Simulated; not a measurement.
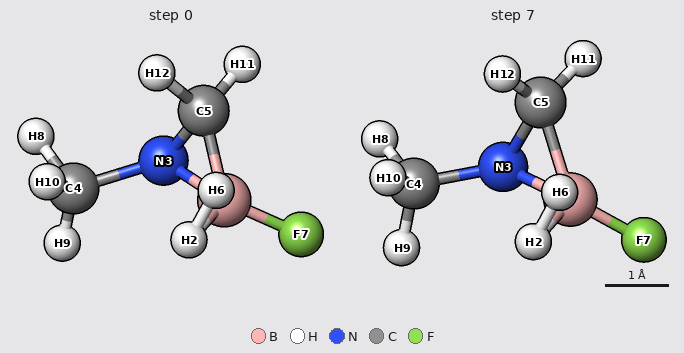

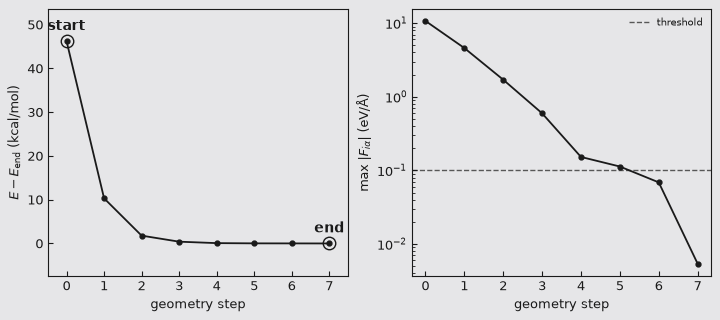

First and last geometry of a saddle-point search of C2H7BFN, with the history of the run. The picture is a ball-and-stick view, seen at a tilt.

All numbers below come from an electronic-structure code, RKS revPBE-D4/def2-SVPD.

Input file:
```yaml
crystal:
  periodic: [false, false, false]
  atoms:
    - {symbol: B, position_ang: [-0.613334, -0.121009, -0.989705]}
    - {symbol: H, position_ang: [-0.424976, -1.445618, -0.833437]}
    - {symbol: N, position_ang: [-0.285403, 0.611196, 0.192782]}
    - {symbol: C, position_ang: [-0.245788, -0.082406, 1.532121]}
    - {symbol: C, position_ang: [0.595494, 0.677768, -0.735009]}
    - {symbol: H, position_ang: [0.231424, -1.049015, -1.371029]}
    - {symbol: F, position_ang: [-1.555304, 0.154775, -1.969764]}
    - {symbol: H, position_ang: [0.293013, 0.659934, 2.255021]}
    - {symbol: H, position_ang: [-1.070708, -0.408897, 1.863134]}
    - {symbol: H, position_ang: [0.489704, -0.910262, 1.526205]}
    - {symbol: H, position_ang: [0.788109, 1.638259, -1.167048]}
    - {symbol: H, position_ang: [1.707947, 0.209998, -0.382978]}
basis:
  gaussian: {orbitals: def2-SVPD}
hamiltonian: {xc: {name: revPBE}, dispersion: d4}
saddle:
  f_tol: 0.1
  max_steps: 40
  mode_guess:
    - [0.0913, 0.4168, -0.0593]
    - [0.2170, -0.1246, -0.1374]
    - [-0.0612, -0.0259, 0.0261]
    - [-0.0177, 0.0129, 0.0078]
    - [-0.0029, 0.1383, -0.0901]
    - [-0.3050, -0.6247, 0.1438]
    - [0.0064, -0.1234, -0.0401]
    - [0.0531, -0.0062, -0.0089]
    - [-0.0058, 0.0321, 0.0586]
    - [-0.0358, -0.0182, -0.0140]
    - [0.0954, 0.2904, 0.2409]
    - [-0.0348, 0.0324, -0.1272]
```

Run as
```bash
dft run in.yaml --threads 4 --pin off --events-out ev --progress --plain --max-ram 9574MiB
```

Read the history and describe the run.

It converged. Over 7 geometry steps the energy falls by 46.2 kcal/mol. The largest force component goes from 11 to 0.0054 eV/Å. C5 moves most after the best rigid fit: 0.16 Å. By element the largest moves are C 0.16 Å, N 0.11 Å, H 0.09 Å, F 0.09 Å, B 0.07 Å. Near-neighbour distances that change, for instance: N3–C5 1.281 → 1.442 Å, C4–H9 0.947 → 1.106 Å, B1–C5 1.471 → 1.625 Å, C5–H12 1.257 → 1.110 Å. Bond angles that change, for instance: C4–N3–C5 130.4° → 121.2°, B1–N3–C4 120.3° → 129.3°, C5–B1–F7 124.9° → 133.8°. Cost: 100 s on 4 threads of Arm Neoverse V1, with other jobs on the host.

```json
{"step": "0", "E − E(0), kcal/mol": "0.00", "largest force component, eV/Å": "10.7269"}
{"step": "1", "E − E(0), kcal/mol": "-35.92", "largest force component, eV/Å": "4.5941"}
{"step": "2", "E − E(0), kcal/mol": "-44.45", "largest force component, eV/Å": "1.7060"}
{"step": "3", "E − E(0), kcal/mol": "-45.83", "largest force component, eV/Å": "0.5965"}
{"step": "4", "E − E(0), kcal/mol": "-46.16", "largest force component, eV/Å": "0.1522"}
{"step": "5", "E − E(0), kcal/mol": "-46.21", "largest force component, eV/Å": "0.1128"}
{"step": "6", "E − E(0), kcal/mol": "-46.23", "largest force component, eV/Å": "0.0687"}
{"step": "7", "E − E(0), kcal/mol": "-46.24", "largest force component, eV/Å": "0.0054"}
```
